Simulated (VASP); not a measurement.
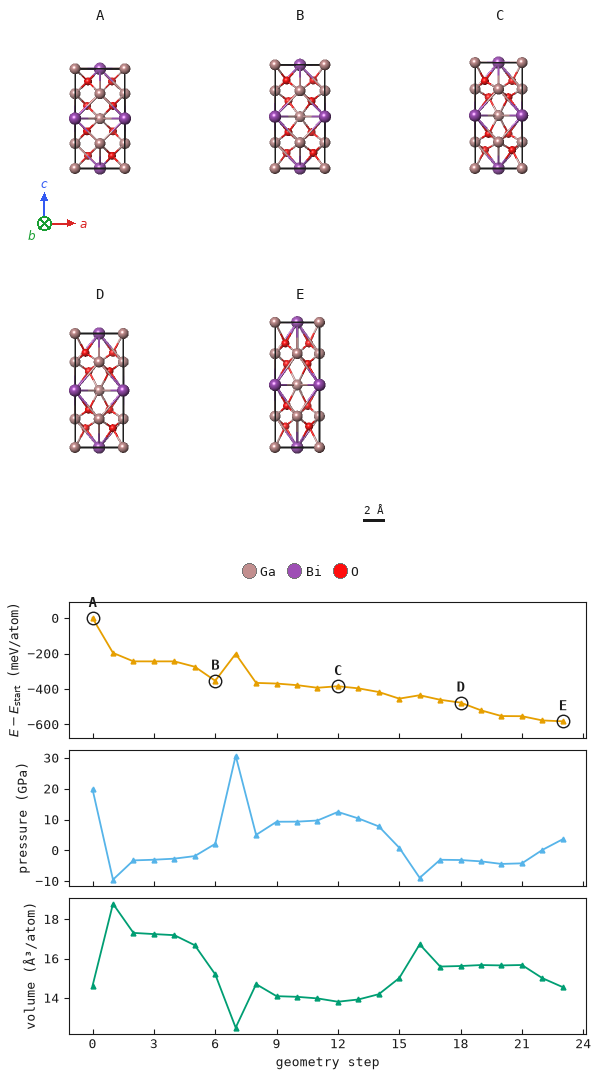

Frames of a relaxation of a crystal of Ga$_{3}$BiO$_{4}$ (a generated structure, set up in I-42m), marked on the history of the run. A ball-and-stick model of the conventional cell (2 times the calculation's cell), seen along the b axis. Lengths and directions refer to the drawn axes.

The run lets cell and atoms move.

Method: Kohn-Sham DFT of a periodic cell, PBE, VASP PAW PBE potentials, recommended (VASP).

Input file:
```
SYSTEM = Ga3BiO4
  PREC = Normal
  ENCUT = 520
  EDIFF = 1E-4
  ISMEAR = 0
  SIGMA = 0.15
  LREAL = .FALSE.
  LASPH = .TRUE.
  NELM = 60
  ALGO = Fast
  ISIF = 3
  LWAVE = .FALSE.
  LCHARG = .FALSE.
  GGA = PE
  IBRION = 2
  NSW = 24
  EDIFFG = -0.08
```

Run as
```bash
cat potpaw_PBE.64/Ga_d/POTCAR potpaw_PBE.64/Bi_d/POTCAR potpaw_PBE.64/O/POTCAR > POTCAR
mpirun -np 1 vasp_std > vasp.out
```

Question: What happens along the run?

Answer: The relaxation stopped without meeting its thresholds, so the last structure isn't shown to be converged. The energy falls by 583 meV per atom in 23 geometry steps. Largest force component: 2.4 eV/Å at the start, 0.77 eV/Å at the end. Pressure: 19.80 GPa at the start and 3.62 GPa at the end. The largest moves relative to the cell, 0.53 Å, are those of O atoms. Ga and Bi stay in place. Cell: a = b 4.890 → 4.355 Å (−10.9 %), c 9.780 → 12.273 Å (+25.5 %). Volume −0.5 %. Among the contacts that change: Bi–O 2.073 → 2.639 Å, Bi–Ga 3.458 → 3.079 Å, Ga–O 2.185 → 2.512 Å, Bi–Ga 3.458 → 3.762 Å. Bond angles that change, for instance: O–Bi–O 106.4° → 77.2°, O–Bi–O 111.0° → 127.7°, O–Ga–O 110.4° → 113.8°. The space group stays I-42m (No. 121). From step 0 to 6: O atoms move most (0.30 Å), volume +4.0 %, energy −354 meV per atom. From step 6 to 12: O atoms move most (0.28 Å), volume −9.1 %, energy −30.9 meV per atom. From step 12 to 18: O atoms move most (0.06 Å), volume +13.1 %, energy −92.5 meV per atom. From step 18 to 23: O atoms move most (0.11 Å), volume −6.9 %, energy −106 meV per atom.

```
step  E − E(0), meV/atom  largest force component, eV/Å  pressure, GPa  volume, Å³/atom
   0                0.00                         2.4472          19.80           14.616
   1             -196.31                         0.2912          -9.51           18.779
   2             -244.17                         0.7397          -3.26           17.302
   3             -244.25                         0.7643          -3.05           17.241
   4             -244.17                         0.7872          -2.70           17.186
   5             -274.45                         0.8109          -1.86           16.675
   6             -353.60                         0.9037           2.11           15.198
   7             -201.69                         1.2855          30.68           12.493
   8             -365.68                         0.8652           5.02           14.700
   9             -369.36                         0.5810           9.28           14.090
  10             -378.41                         0.4461           9.31           14.057
  11             -393.07                         0.0919           9.68           13.977
  12             -384.48                         0.8336          12.46           13.809
  13             -396.41                         0.1895          10.36           13.922
  14             -417.06                         0.1592           7.77           14.190
  15             -454.48                         0.3411           0.85           15.009
  16             -435.35                         0.5869          -8.92           16.720
  17             -460.95                         0.4443          -3.06           15.594
  18             -476.94                         0.4690          -3.14           15.620
  19             -520.52                         0.5105          -3.58           15.670
  20             -552.85                         0.6829          -4.41           15.651
  21             -553.59                         0.5333          -4.21           15.672
  22             -577.50                         0.6694           0.14           15.005
  23             -582.59                         0.7703           3.62           14.547
```

Time and hardware: the PBE cell relaxation behind this (8 atoms in its input) lasted 7.8 min of wall time on one MPI rank of Intel Xeon 6975P-C (Granite Rapids). The host was shared with other jobs, which can slow a run.
